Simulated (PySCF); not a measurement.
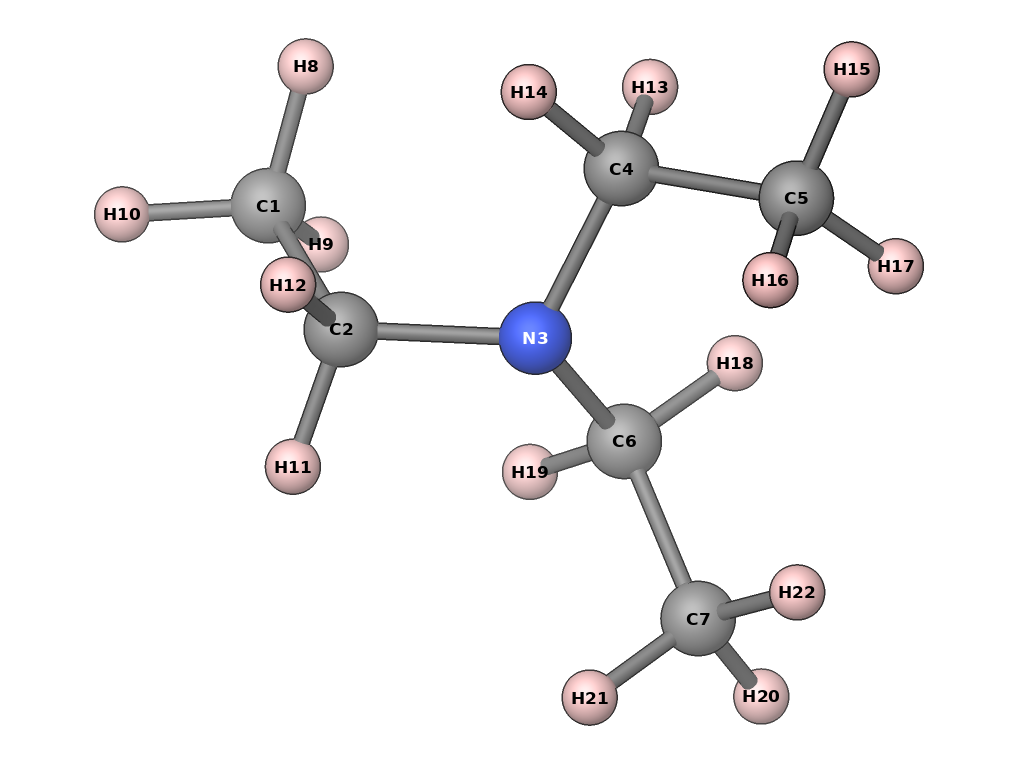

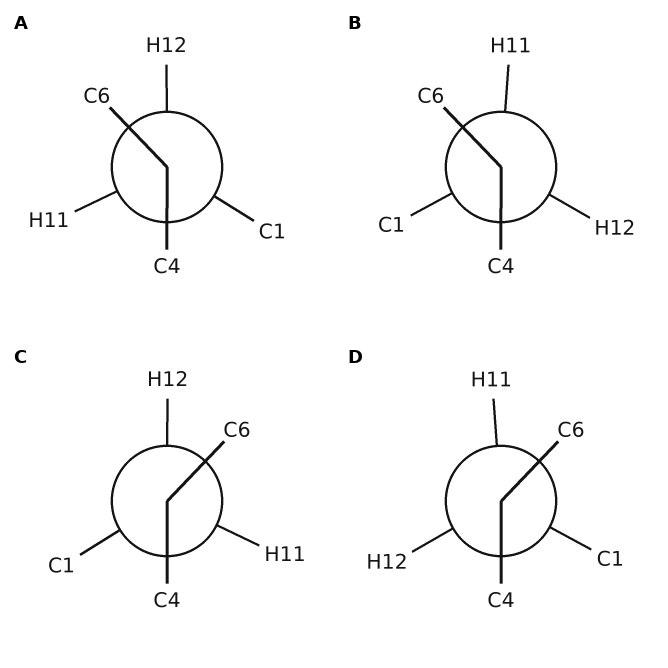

Atoms fade into the background with distance from the viewer. Bonds that would overlap in a projection are set slightly apart. The computed structure is the end point of a GFN2-xTB optimisation. No frequency run is at hand to confirm it as a minimum.

> Which Newman projection shows the view along N3–C2, with N3 in front?

B. The torsion angle C4–N3–C2–C1 is 62°, synclinal (gauche).

Run time: the PBE0/pcSseg-1 NMR shielding run behind this (22 atoms in its input) took 24 s of wall time on one thread (processor not recorded).
